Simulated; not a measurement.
**Run report: Hf₂O₄, single-point calculation**

- system: Hf₂O₄, multiplicity 3
- method: UKS TPSS-d3bj/def2-mTZVP

The geometry comes from this level: r2SCAN-D4/def2-SVP.

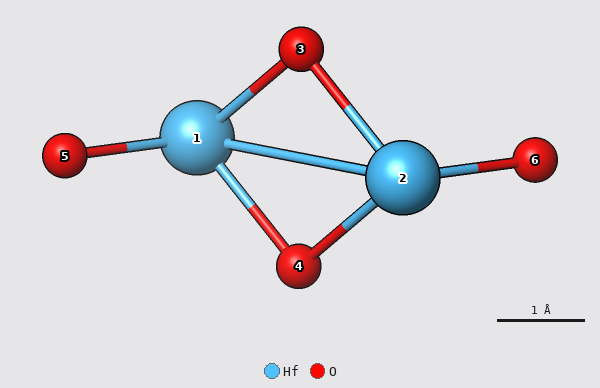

Fig. 1: The structure as given in the input (ball-and-stick view, seen at a tilt; atoms are numbered from 1 in the order of the input). Sticks mark near contacts. Bond lengths as drawn: Hf–Hf 2.98 Å and Hf–O 1.78 to 1.98 Å.

### The input
```yaml
crystal:
  periodic: [false, false, false]
  atoms:
    - {symbol: Hf, position_ang: [-0.701865, 1.271350, 0.333446]}
    - {symbol: Hf, position_ang: [0.701768, -1.271039, -0.333423]}
    - {symbol: O, position_ang: [-0.849204, -0.216009, -0.963284]}
    - {symbol: O, position_ang: [0.848696, 0.215985, 0.963719]}
    - {symbol: O, position_ang: [-0.053627, 2.677448, -0.552824]}
    - {symbol: O, position_ang: [0.054231, -2.677734, 0.552366]}
basis:
  gaussian: {orbitals: def2-mTZVP, nuclear_model: gaussian}
magnetization: {spin_polarized: true, initial_magnetization: 2}
hamiltonian: {xc: {name: TPSS}, dispersion: d3bj}
```

Machine: 4 threads of Arm Neoverse V2, 23 GiB of memory available, shared host.

Launch command:
```bash
dft run in.yaml --threads 4 --pin off --events-out ev --progress --plain --max-ram 4787MiB
```

### The program's output
```
Error: YAML parse error: error: line 13 column 19: hamiltonian.xc: no functional is named "TPSS"; the names, which are not case-sensitive, are SVWN5, SPW92, PBE, PBE0, PBEsol, revPBE, revPBE0, RPBE, rPW86-PBE, HSE06, wPBEh, LC-wPBE, HISS, HF, BLYP, B3LYP, B3LYP5, BHLYP, CAM-B3LYP, r2SCAN, r2SCANh, r2SCAN0, r2SCAN50, B97, wB97, wB97X, wB97X-V, B97M-V, wB97M-V, B2PLYP, B2GP-PLYP, PBE0-DH, PBE-QIDH
  --> <input>:13:19
   |
11 |   gaussian: {orbitals: def2-mTZVP, nuclear_model: gaussian}
12 | magnetization: {spin_polarized: true, initial_magnetization: 2}
13 | hamiltonian: {xc: {name: TPSS}, dispersion: d3bj}
   |                   ^ hamiltonian.xc: no functional is named "TPSS"; the names, which are not case-sensitive, are SVWN5, SPW92, PBE, PBE0, PBEsol, revPBE, revPBE0, RPBE, rPW86-PBE, HSE06, wPBEh, LC-wPBE, HISS, HF, BLYP, B3LYP, B3LYP5, BHLYP, CAM-B3LYP, r2SCAN, r2SCANh, r2SCAN0, r2SCAN50, B97, wB97, wB97X, wB97X-V, B97M-V, wB97M-V, B2PLYP, B2GP-PLYP, PBE0-DH, PBE-QIDH
```

### Outcome

| quantity | value |
| --- | --- |
| outcome | refused by the program |

### What went wrong

This input holds a deliberate fault: method. The program refused the input: “YAML parse error: error: line 13 column 19: hamiltonian.xc: no functional is named "TPSS" …”

The run behind this (6 atoms in its input) lasted 0.05 s of wall time on 4 threads of Arm Neoverse V2. The machine was shared, and the program was a development build.
